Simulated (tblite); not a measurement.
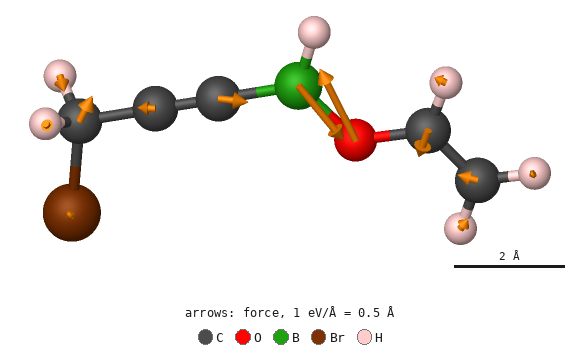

Starting geometry of C5H6BBrO with the computed forces as orange arrows. Style: ball-and-stick. Shown at a tilt.

All numbers below come from GFN2-xTB geometry optimisation, gas phase in tblite 0.8.0. 

Is this structure relaxed? If not, where do the atoms go?

It isn't relaxed: the largest force vector, on the O atom, is 3.25 eV/Å. The final displacements follow the starting forces only in part (cosine between the two patterns 0.42). The largest moves after the best rigid fit, 0.14 Å, are those of H atoms. By element the largest moves are H 0.14 Å, O 0.14 Å, C 0.13 Å, Br 0.07 Å, B 0.07 Å. Some distances before and after: B–O 1.497 → 1.337 Å, Br–C 1.942 → 1.983 Å, C–O 1.384 → 1.353 Å, C–H 1.115 → 1.091 Å. Among the angles between lasting bonds that change: O–C–H 121.3° → 115.9°, Br–C–H 109.7° → 105.7°, C–O–B 121.3° → 125.0°. After 59 geometry steps the energy has fallen by 0.463 eV. Cost: 0.31 s on 1 thread of Arm Neoverse V2, on a shared host.
